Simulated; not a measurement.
# GaSiH$_{6}$Cl: nudged elastic band

- system: GaSiH$_{6}$Cl
- method: RKS PBE0-D4/def2-SVP

One setting was made poor on purpose. It belongs to a series of runs on one base structure; here: band between the two ends. Figures and captions count atoms from 1; the log counts them from 0 in places.

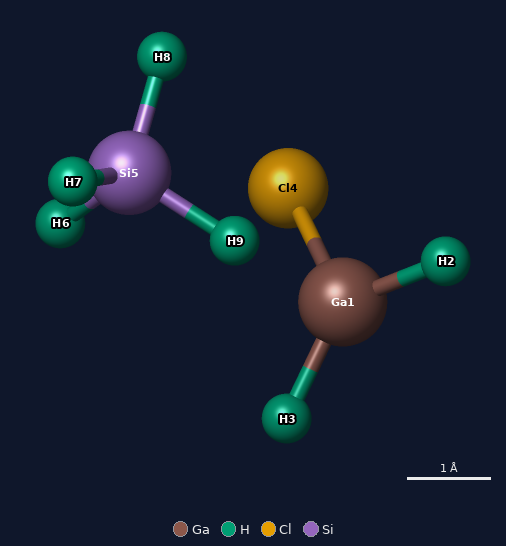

Figure 1. The input geometry (ball-and-stick view, seen at a tilt; atoms are numbered from 1 in the order of the input). Sticks mark near contacts.

**Input**
```yaml
crystal:
  periodic: [false, false, false]
  atoms:
    - { symbol: Ga, position_ang: [0.002905, 0.361283, 0.168011] }
    - { symbol: H, position_ang: [0.062805, 1.185781, 1.491047] }
    - { symbol: H, position_ang: [1.108522, 0.098261, -0.901666] }
    - { symbol: Cl, position_ang: [-2.014024, -0.194289, -0.464687] }
    - { symbol: Si, position_ang: [-0.313772, -2.767496, 1.084595] }
    - { symbol: H, position_ang: [-0.457478, -3.110798, -0.353332] }
    - { symbol: H, position_ang: [0.613718, -3.716927, 1.768221] }
    - { symbol: H, position_ang: [-1.615808, -2.676214, 1.794585] }
    - { symbol: H, position_ang: [0.366732, -1.413103, 1.190725] }
basis:
  gaussian: { orbitals: def2-SVP }
hamiltonian:
  xc: pbe0
  dispersion: d4
neb:
  order_check: false
  images: 5
  f_tol: 0.05
  max_iterations: 60
  initial_path: linear
  final_atoms:
    - { symbol: Ga, position_ang: [-0.11197207, -0.67279461, -0.24894285] }
    - { symbol: H, position_ang: [0.43540269, 0.61124843, 1.80299921] }
    - { symbol: H, position_ang: [1.14989405, 0.14012131, -0.69683571] }
    - { symbol: Cl, position_ang: [-1.98803368, 0.27422708, -0.79905593] }
    - { symbol: Si, position_ang: [-0.34957546, -2.84467381, 0.74953587] }
    - { symbol: H, position_ang: [-0.80699681, -3.82029983, -0.28811334] }
    - { symbol: H, position_ang: [0.9424354, -3.33037129, 1.32634823] }
    - { symbol: H, position_ang: [-1.37177483, -2.79514487, 1.83974574] }
    - { symbol: H, position_ang: [-0.14577929, 0.20418559, 2.09181779] }
```

Command:
```bash
dft run input.yaml --threads 2 --pin off --max-ram 3072MiB --backend cpu --events-out ev --progress --plain --runs-dir out
```

**Log**
```
Engine: dft, x86_64-unknown-linux-gnu
Functional definition: PBE0
  parameter a = 0.25
  parameter kappa = 0.804
  parameter beta = 0.06672455060314922
  exchange = (1 - a)*pbe_x(kappa = kappa, mu = beta*pi^2/3) + a*exact_x
  correlation = pbe_c(beta = beta)
1016 factors; integrals over basis functions are off by at most 2.9e-4 eV
mean field evaluation 1: about -72848.2425 eV, gradient 2.2e1 eV
mean field evaluation 2: about -72848.1350 eV, gradient 2.6e1 eV
mean field evaluation 4: about -72849.0269 eV, gradient 2.6e-1 eV
mean field evaluation 8: about -72849.0261 eV, gradient 1.4e-2 eV
mean field -72849.02612718 eV, -2677.1523313305 hartree, gradient 2.2e-5 eV, S^2 0.000000; 0 other end points of the search recorded, 0 dependent functions left out
the calculation of the forces begins
reference -72849.02615849 eV, -2677.1523324810 hartree; 34, 34 occupied and 64, 64 virtual orbitals, 1016 factors
1018 factors; integrals over basis functions are off by at most 2.9e-4 eV
mean field evaluation 16: about -72847.7231 eV, gradient 2.8e1 eV
mean field -72848.90626196 eV, -2677.1479263648 hartree, gradient 2.9e-5 eV, S^2 0.000000; 0 other end points of the search recorded, 0 dependent functions left out
[... from here on the field's lines of each further geometry are left out, up to the last ...]
NEB iter   1: max|band force component| = 3.046e0 eV/Å  barrier→ = 2.6657 eV  barrier← = 2.5407 eV  Δτ_max = 0.2000 Å  (161 SCF iters)
NEB iter   2: max|band force component| = 1.889e0 eV/Å  barrier→ = 1.8760 eV  barrier← = 1.7510 eV  Δτ_max = 0.2000 Å  (132 SCF iters)
NEB iter   3: max|band force component| = 1.513e0 eV/Å  barrier→ = 1.5784 eV  barrier← = 1.4534 eV  Δτ_max = 0.1658 Å  (123 SCF iters)
NEB iter   4: max|band force component| = 6.001e-1 eV/Å  barrier→ = 1.5634 eV  barrier← = 1.4384 eV  Δτ_max = 0.1055 Å  (121 SCF iters)
NEB iter   5: max|band force component| = 3.039e-1 eV/Å  barrier→ = 1.5140 eV  barrier← = 1.3890 eV  CI = image 3  Δτ_max = 0.0595 Å  (114 SCF iters)
NEB iter   6: max|band force component| = 1.199e-1 eV/Å  barrier→ = 1.5248 eV  barrier← = 1.3998 eV  CI = image 3  Δτ_max = 0.0842 Å  (113 SCF iters)
NEB iter   7: max|band force component| = 1.292e-1 eV/Å  barrier→ = 1.5220 eV  barrier← = 1.3970 eV  CI = image 3  Δτ_max = 0.0422 Å  (115 SCF iters)
NEB iter   8: max|band force component| = 7.251e-2 eV/Å  barrier→ = 1.5205 eV  barrier← = 1.3955 eV  CI = image 3  Δτ_max = 0.0313 Å  (114 SCF iters)
NEB iter   9: max|band force component| = 2.447e-2 eV/Å  barrier→ = 1.5200 eV  barrier← = 1.3950 eV  CI = image 3  Δτ_max = 0.0104 Å  (207 SCF iters)
the calculation of the forces begins
reference -72847.50172747 eV, -2677.0963106745 hartree; 34, 34 occupied and 64, 64 virtual orbitals, 1019 factors
1019 factors; integrals over basis functions are off by at most 8.0e-4 eV
mean field -72847.50169743 eV, -2677.0963095706 hartree, gradient 1.2e-5 eV, S^2 0.000000; 1 other end points of the search recorded, 0 dependent functions left out
the calculation of the forces begins
reference -72847.50172747 eV, -2677.0963106745 hartree; 34, 34 occupied and 64, 64 virtual orbitals, 1019 factors
NEB iter  10: max|band force component| = 3.117e-2 eV/Å  barrier→ = 1.5198 eV  barrier← = 1.3948 eV  CI = image 3  Δτ_max = 0.0000 Å  (46 SCF iters)
```

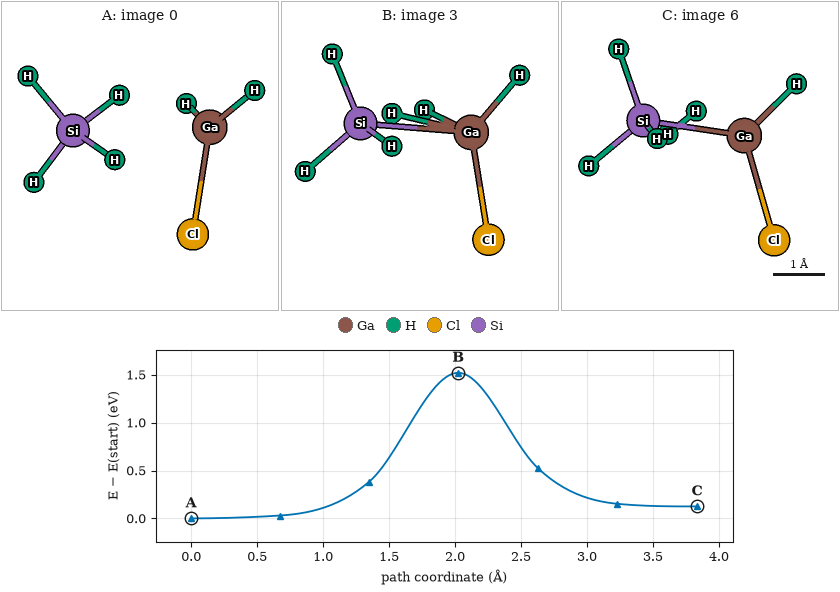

Figure 2. Images of the last band (counted from 0; ball-and-stick, seen at a tilt) above the energy along the path; the line is a cubic interpolation that uses the forces. The highest image is number 3, 1.520 eV above the start and 1.395 eV above the end (the climbing image); the end lies 0.125 eV above the start. The path is 3.83 Å long. The band converged in 10 iterations.

```
Total energy: -72847.68062703 eV, -2677.1028851120 hartree
Atom 0 at    -0.013687    -0.162654     0.051218 Å, force     0.007589     0.000220     0.002024 eV/Å
Atom 1 at     0.205760     0.311653     1.685235 Å, force    -0.002762    -0.002512    -0.005950 eV/Å
Atom 2 at     1.309632    -0.090516    -0.733441 Å, force     0.001792    -0.001403     0.000182 eV/Å
Atom 3 at    -1.996410     0.431613    -0.543296 Å, force    -0.002689    -0.001380    -0.002722 eV/Å
Atom 4 at    -0.365244    -2.605346     0.905654 Å, force    -0.001282     0.011518     0.006305 eV/Å
Atom 5 at    -0.661539    -3.188283    -0.440085 Å, force    -0.003667    -0.000214    -0.001174 eV/Å
Atom 6 at     0.837459    -3.284681     1.476708 Å, force     0.002387    -0.001402    -0.005848 eV/Å
Atom 7 at    -1.544332    -2.823885     1.795290 Å, force     0.000958    -0.005064    -0.000023 eV/Å
Atom 8 at    -0.018038    -0.821402     1.580216 Å, force    -0.002327     0.000238     0.007205 eV/Å
Dipole moment:     0.326558    -0.166450     0.175368 e Å
this run last wrote the band of iteration 10 to [file]; this run last wrote the band within `neb.f_tol` of iteration 9 to [file]
```

**The last band as extended XYZ (Å, eV, eV/Å)**
```
9
Properties=species:S:1:pos:R:3:forces:R:3 image=0 energy=-72849.20044
Ga    0.0029    0.3613    0.1680   -0.0126  -0.0100  -0.0068
H     0.0628    1.1858    1.4910    0.0022  -0.0077  -0.0092
H     1.1085    0.0983   -0.9017   -0.0139   0.0104   0.0098
Cl   -2.0140   -0.1943   -0.4647    0.0197   0.0052   0.0054
Si   -0.3138   -2.7675    1.0846    0.0111   0.0057  -0.0022
H    -0.4575   -3.1108   -0.3533   -0.0012  -0.0003   0.0093
H     0.6137   -3.7169    1.7682   -0.0182   0.0156  -0.0022
H    -1.6158   -2.6762    1.7946    0.0131   0.0013  -0.0076
H     0.3667   -1.4131    1.1907   -0.0002  -0.0202   0.0035
9
Properties=species:S:1:pos:R:3:forces:R:3 image=1 energy=-72849.17010
Ga    0.0582    0.3146    0.1511    0.0108   0.0298   0.0104
H     0.2027    1.1057    1.4869    0.0005   0.0866  -0.0177
H     1.1636   -0.1419   -0.8521   -0.0108   0.0062  -0.0008
Cl   -1.9814    0.1081   -0.5865   -0.0001  -0.0275   0.0096
Si   -0.3578   -2.7615    1.0955   -0.0031  -0.0193   0.0057
H    -0.5349   -3.0042   -0.3586    0.0071   0.0156  -0.0025
H     0.7600   -3.5752    1.6492   -0.0209  -0.0495   0.0074
H    -1.6189   -2.9516    1.8587   -0.0096  -0.0128  -0.0043
H     0.0620   -1.3275    1.3332    0.0260  -0.0291  -0.0079
9
Properties=species:S:1:pos:R:3:forces:R:3 image=2 energy=-72848.81777
Ga    0.0493    0.1338    0.1279    0.1601   0.6312   0.2265
H     0.2278    0.6261    1.6061    0.0575   0.5836  -0.0769
H     1.2387   -0.1696   -0.8294   -0.1191  -0.1416  -0.1196
Cl   -1.9831    0.3185   -0.6148    0.0489  -0.1281  -0.0676
Si   -0.3661   -2.6637    1.0414   -0.0251  -0.1419   0.2131
H    -0.6127   -3.0711   -0.3729    0.0640   0.3021   0.0369
H     0.8488   -3.3397    1.5636    0.0043  -0.1605   0.0571
H    -1.5779   -2.8809    1.8660   -0.0772  -0.1765   0.0730
H    -0.0711   -1.1870    1.3897   -0.1134  -0.7683  -0.3426
9
Properties=species:S:1:pos:R:3:forces:R:3 image=3 energy=-72847.68060
Ga   -0.0137   -0.1627    0.0512    0.0076   0.0002   0.0020
H     0.2058    0.3117    1.6852   -0.0028  -0.0025  -0.0060
H     1.3096   -0.0905   -0.7334    0.0018  -0.0014   0.0002
Cl   -1.9964    0.4316   -0.5433   -0.0027  -0.0014  -0.0027
Si   -0.3652   -2.6053    0.9057   -0.0013   0.0115   0.0063
H    -0.6615   -3.1883   -0.4401   -0.0037  -0.0002  -0.0012
H     0.8375   -3.2847    1.4767    0.0024  -0.0014  -0.0058
H    -1.5443   -2.8239    1.7953    0.0010  -0.0051   0.0000
H    -0.0180   -0.8214    1.5802   -0.0023   0.0002   0.0072
9
Properties=species:S:1:pos:R:3:forces:R:3 image=4 energy=-72848.67474
Ga   -0.0533   -0.4341   -0.0744   -0.1202  -0.6754  -0.3514
H     0.2158    0.2620    1.8451    0.0277  -0.0711   0.2618
H     1.2998    0.0680   -0.6581   -0.0428   0.2752   0.0727
Cl   -1.9488    0.5267   -0.5061    0.0939   0.1572   0.0111
Si   -0.3894   -2.6710    0.7613   -0.0512  -0.1173  -0.2568
H    -0.6919   -3.3618   -0.5166   -0.0941  -0.4653  -0.0721
H     0.8132   -3.2894    1.4130   -0.0202   0.0527  -0.0795
H    -1.5440   -2.8117    1.7085    0.0392   0.0619  -0.0854
H     0.0523   -0.5220    1.8049    0.1677   0.7820   0.4997
9
Properties=species:S:1:pos:R:3:forces:R:3 image=5 energy=-72849.04801
Ga   -0.0633   -0.5388   -0.1497   -0.0200  -0.0269  -0.0315
H     0.2840    0.4145    1.9850    0.0273   0.0486   0.0312
H     1.2503    0.2017   -0.5698   -0.0130   0.0251   0.0126
Cl   -1.8843    0.5870   -0.5278    0.0195   0.0103  -0.0093
Si   -0.4214   -2.7824    0.6166   -0.0113  -0.0330  -0.0358
H    -0.7278   -3.6378   -0.5683   -0.0151  -0.0868  -0.0002
H     0.7887   -3.3254    1.3114    0.0007  -0.0027  -0.0245
H    -1.5723   -2.8313    1.5707   -0.0010  -0.0028  -0.0219
H     0.0997   -0.3209    2.1093    0.0128   0.0681   0.0795
9
Properties=species:S:1:pos:R:3:forces:R:3 image=6 energy=-72849.07544
Ga   -0.0406   -0.5655   -0.1392   -0.0015  -0.0043  -0.0051
H     0.4463    0.4048    2.0925   -0.0083  -0.0029   0.0137
H     1.2719    0.2447   -0.4124    0.0034  -0.0027   0.0044
Cl   -1.8494    0.5280   -0.6410   -0.0050   0.0006   0.0020
Si   -0.4097   -2.8398    0.5403   -0.0031  -0.0027  -0.0078
H    -0.8482   -3.6456   -0.6413    0.0028  -0.0018   0.0026
H     0.8318   -3.4548    1.1046    0.0018   0.0010  -0.0014
H    -1.4847   -2.8934    1.5783   -0.0027   0.0000   0.0012
H    -0.1638   -0.0118    2.2955    0.0125   0.0126  -0.0095
```

**Summary**

- outcome: converged
- highest image above the start: 1.520 eV
- highest image above the end: 1.395 eV
- hardware: 2 threads of Intel Xeon @ 2.90GHz (Ice Lake), 32 GiB of memory available, shared host
- wall time: 98 s (CPU time 3.1 min)
- peak memory: 0.25 GiB

**Remarks**

A deliberately poor setting: straight start. Whether the highest image is a saddle point, and of what order, was not checked.
